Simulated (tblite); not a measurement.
## Run report: C2H5AlCl (charge +1), frequency calculation

System: C2H5AlCl, charge +1, SMILES C[CH2][Al]=[Cl+].
Method: GFN2-xTB harmonic vibrations, gas phase (tblite 0.8.0).

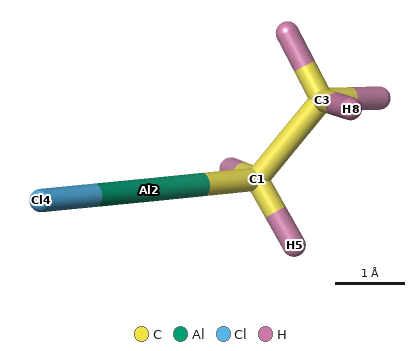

Fig. 1: The structure as given in the input (stick view, seen at a tilt; atoms are numbered from 1 in the order of the input). Sticks mark near contacts. Bond lengths as drawn: Al–C 1.99 Å, Al–Cl 1.98 Å, C–C 1.54 Å and C–H 1.09 to 1.10 Å.

Input file:
```
{"job": {"kind": "ir", "xc": "GFN2-xTB", "basis": "xTB"}, "charge": 1, "multiplicity": 1}
C     -0.376057    -0.282378    -0.041731
Al    -0.469394     1.684604     0.215953
C      1.002077    -0.761447    -0.538488
Cl    -0.556418     3.650683     0.469709
H     -0.625897    -0.763685     0.917724
H     -1.159675    -0.567099    -0.762259
H      1.260424    -0.326422    -1.503177
H      1.795372    -0.522979     0.168751
H      0.971012    -1.843630    -0.656198
```

The first line tells a small driver script what to run in tblite; the rest is the geometry in Å.

Run as:
```bash
OMP_NUM_THREADS=1 python <driver script> task.json out
```

Output:
```
mode    cm-1     km/mol
  1     111.0      0.20
  2     168.3      0.09
  3     251.0      8.41
  4     255.4      0.78
  5     464.8      6.27
  6     611.7     37.63
  7     756.1     51.77
  8     904.0      0.47
  9     963.7     19.37
 10    1005.8      1.12
 11    1143.4     59.50
 12    1159.6      0.44
 13    1343.0     21.57
 14    1404.4      9.04
 15    1455.6     21.26
 16    1460.5      9.59
 17    2844.4      9.80
 18    2854.9      7.57
 19    3024.0      1.87
 20    3025.8      3.16
 21    3036.0      0.78
ZPE 168.933  H(298)-E 186.694  G(298)-E 91.321 kJ/mol  S 319.88 J/(mol K)
```

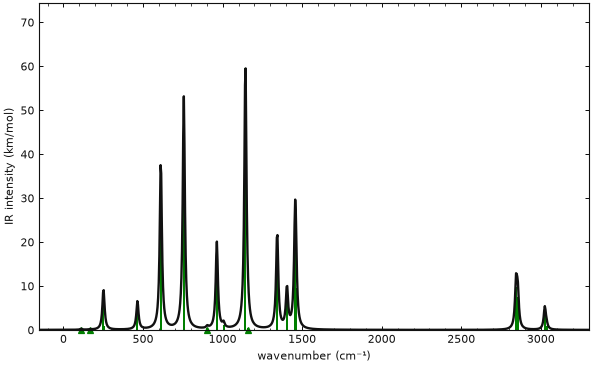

Fig. 2: Harmonic infrared spectrum, unscaled: sticks (degenerate modes added up, dark ones marked on the axis) with a Lorentzian envelope of 16 cm⁻¹ full width, scaled to the tallest stick. 21 modes from 111 to 3036 cm⁻¹, none imaginary. The strongest line is at 1143 cm⁻¹ (60 km/mol).

Key numbers:

- outcome: converged
- total energy: −328.1071 eV
- zero-point energy: 40.3760 kcal/mol
- hardware: 1 CPU thread, shared host
- peak memory: 0.44 GiB

Run time: the GFN2-xTB harmonic vibrations run behind this (9 atoms in its input) took 0.35 s of wall time on one thread of Arm Neoverse N1. The machine was shared, so the time is rough.
